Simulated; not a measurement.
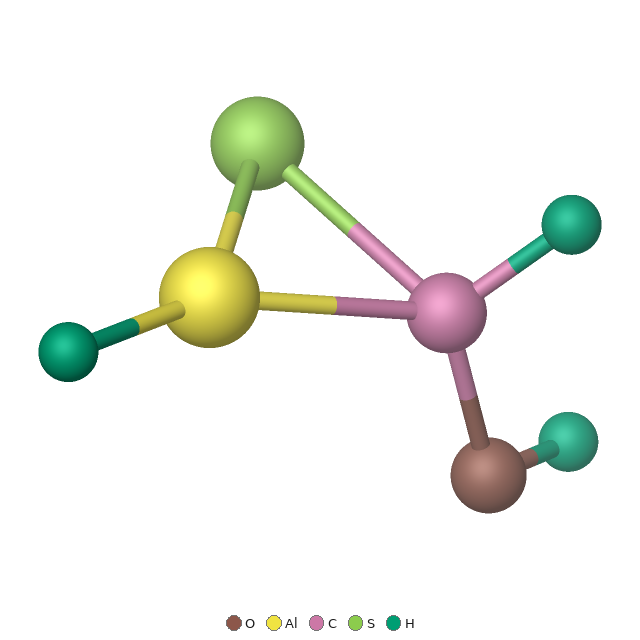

The computed structure is the end point of a PBE0-D4/def2-TZVP optimisation. No frequency run is at hand to confirm it as a minimum. Properties computed with RKS PBE0-D4/def2-TZVPP.

Computed properties:

The species is CH₃AlOS.
- HOMO energy (Kohn–Sham orbital): −6.80 eV
- LUMO energy (Kohn–Sham orbital): −1.32 eV
- HOMO–LUMO gap: 5.48 eV
- dispersion correction: −12.2 kJ/mol

The PBE0-D4/def2-TZVPP run behind this (7 atoms in its input) took 3 s of wall time on 2 threads of Arm Neoverse V1. The host was shared with other jobs. The program was a development build.
